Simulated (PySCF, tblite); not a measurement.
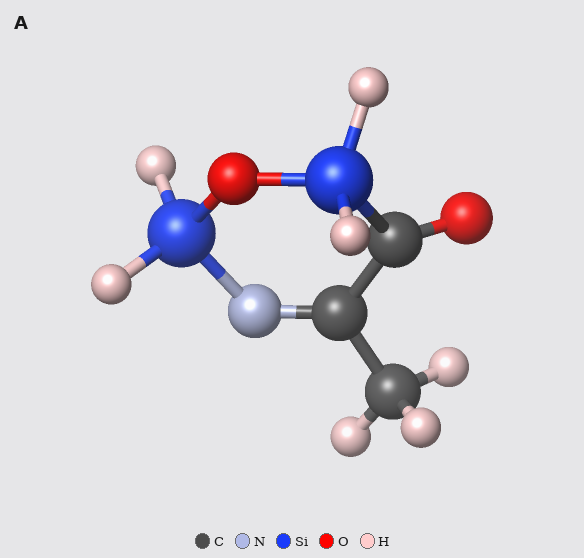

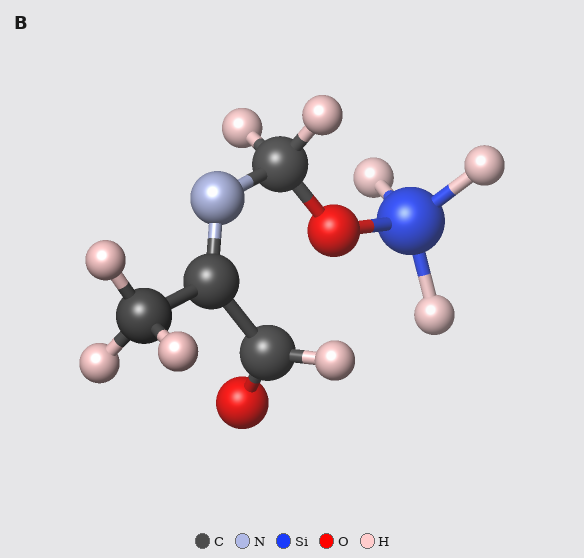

Two related species, optimised with GFN2-xTB; properties computed with PySCF 2.14.0. Both: charge 0, singlet.

> What are A and B?

A is C3H7NO2Si2 (CC1=N[SiH2]O[SiH2]C1=O), B is C4H9NO2Si (C/C(C=O)=N/CO[SiH3]).

Compare them. With ωB97X-D/def2-SVPD: dipole moment (D), HOMO–LUMO gap (eV), HOMO energy (Kohn–Sham orbital) (eV), lowest vertical singlet excitation (eV), mean static polarisability (bohr³). With PBE0/pcSseg-1: shielding of N (ppm), Hirshfeld charge of N (e), IAO charge of N (e). With GFN2-xTB: mean N–C length (Å).

```tsv
quantity	A	B
dipole moment (D)	1.24	2.26
HOMO–LUMO gap (eV)	7.81	9.91
HOMO energy (Kohn–Sham orbital) (eV)	−8.52	−8.91
lowest vertical singlet excitation (eV)	2.43	4.24
mean static polarisability (bohr³)	92.2	87.8
shielding of N (ppm)	−116.3	−85.8
Hirshfeld charge of N (e)	−0.24	−0.16
IAO charge of N (e)	−0.56	−0.29
mean N–C length (Å)	1.264	1.338
```

Each is one conformer, and GFN2-xTB frequency runs at these geometries show minima.

The geometry is semi-empirical. Around Si such bond lengths and angles can be off by a tenth of an ångström or more and by several degrees, and values that hang on the shape move with them.

Wall-clock times with 15 to 17 atoms in the input: PBE0/pcSseg-1 NMR shielding in PySCF (2 runs), 56 to 60 s each; TDDFT wB97X-D/def2-SVPD in PySCF (2 runs), 1.7 to 2 min each. They ran on one thread of Arm Neoverse N1. Each time covers all that its run computed. The hosts were shared, so the times are rough.
